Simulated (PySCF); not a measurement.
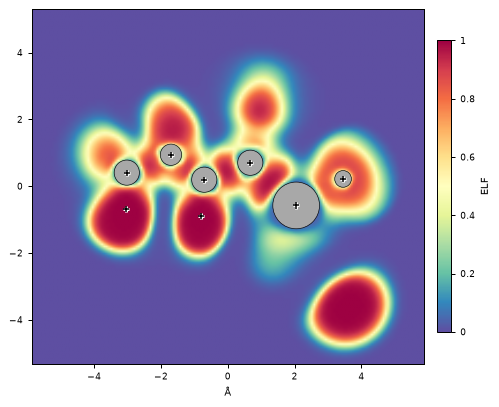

The ELF on a plane through atoms (crosses mark nuclei in the plane; grey discs cover the cores).

The calculation used PBE0/pcSseg-1, SCF density, gas phase, non-relativistic (PySCF 2.14.0).

Candidates:
A. C10H18Si (SMILES C=C[Si](C=C)(C=C)CCCC)
B. C5H13FN2Si2
C. C3H14BNSi

**Which candidate gave the map?**

Candidate B: C5H13FN2Si2 on the plane of atoms C3, C4 and Si5, which holds C, N, Si, F and H. C–N (1.26 Å): the ELF peaks at about 0.90 between the atoms: a short, multiple covalent bond. C–C (1.47 Å): the ELF peaks at about 0.95 between the atoms; a shared electron pair.

Run times: 3 timed runs behind this (PBE0/pcSseg-1 NMR shielding; inputs of 20 to 29 atoms) needed 50 s to 2.2 min of wall time each, on 1 to 2 threads of Arm Neoverse N1 or Intel Xeon 6975P-C. The hosts were shared, so the times are rough.
